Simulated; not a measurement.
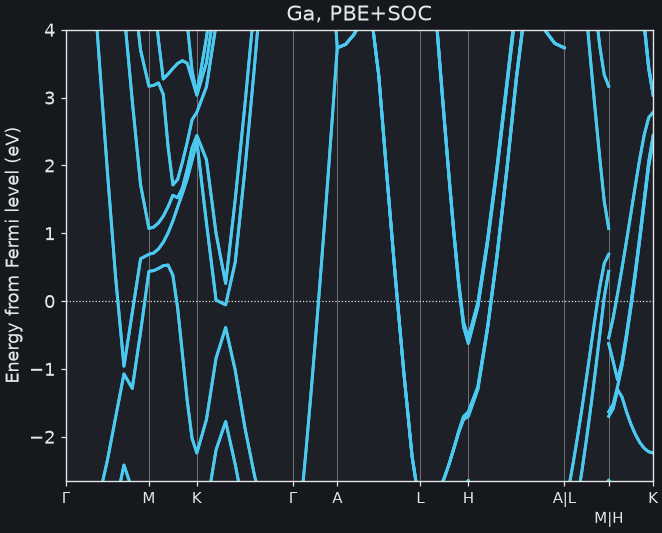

Simulated data, not a measurement (program: the program).

Band structure. Energies are counted from the Fermi level.

> Which Bravais lattice do the labels of the path belong to?

A hexagonal (primitive) lattice: the path Γ–M–K–Γ–A–L–H–A|L–M|H–K runs through the special points of its Brillouin zone.

This input was run:

```
crystal:
  lattice:
    - [3.0060360739, 0.0, 0.0]
    - [-1.503018037, 2.6033036047, 0.0]
    - [0.0, 0.0, 4.8676972117]
  atoms:
    - { symbol: Ga, position: [0.3333333333, 0.6666666667, 0.75] }
    - { symbol: Ga, position: [0.6666666667, 0.3333333333, 0.25] }
basis:
  ecutwfc: 600
  ecutrho_ratio: 5
kpoints:
  mp_grid: { grid: [16, 16, 10] }
  band_path:
    path:
      - [[0.0, 0.0, 0.0], [0.5, 0.0, 0.0], [0.33333333, 0.33333333, 0.0], [0.0, 0.0, 0.0], [0.0, 0.0, 0.5], [0.5, 0.0, 0.5], [0.33333333, 0.33333333, 0.5], [0.0, 0.0, 0.5]]
      - [[0.5, 0.0, 0.5], [0.5, 0.0, 0.0]]
      - [[0.33333333, 0.33333333, 0.5], [0.33333333, 0.33333333, 0.0]]
    npoints: 10
hamiltonian:
  xc: pbe
scf:
  occupations: { method: gaussian, width: 0.05 }
  n_extra_bands: 26
output:
  forces: true
  stress: true
  eigenvalues: true
  populations: true
  dos: { projected: true, de: 0.02, nscf_kmesh: { grid: [24, 24, 15] } }
  bader: true
magnetization:
  noncollinear: true
  spin_orbit: true
checkpoint:
  read: start.run
  write: ck
  compress: false
  write_wavefunctions: false
  write_every: 100000
```

> Metal, semiconductor or insulator?

A metal: 8 spinor bands cross the Fermi level along this path (the two partners of a degenerate pair count as two).

Cost: the run behind this (2 atoms in its input, 3 SCF iterations) took 92 s on 4 threads (processor not recorded). The program was a development build.
